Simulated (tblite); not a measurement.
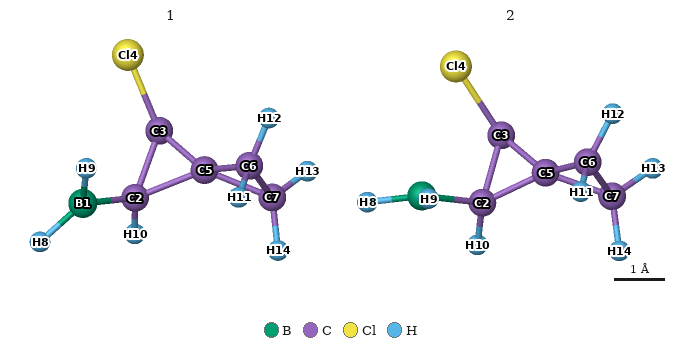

Two geometries of C5H7BCl (multiplicity 2), drawn at one scale. One is the start of a relaxation, the other its converged end. The picture is a ball-and-stick view, seen at a tilt.

Level of theory: tblite 0.8.0, GFN2-xTB geometry optimisation, gas phase. 

**Which geometry has the lower energy?**

Structure 1 is the relaxed one. The largest move after the best rigid fit is that of H8, 0.91 Å. By element the largest moves are H 0.91 Å, Cl 0.39 Å, C 0.20 Å, B 0.16 Å. Near-neighbour distances that change, for instance: C2–C5 1.432 → 1.542 Å, C3–Cl4 1.770 → 1.691 Å, C5–C6 1.427 → 1.490 Å, C7–H13 1.128 → 1.081 Å. Among the angles between lasting bonds that change: C2–C3–Cl4 116.0° → 129.9°, B1–C2–C3 111.2° → 120.0°, Cl4–C3–C5 123.9° → 131.2°. Over 58 geometry steps the energy falls by 0.780 eV. Cost: 0.28 s on 1 thread of Arm Neoverse V2, on a shared host.
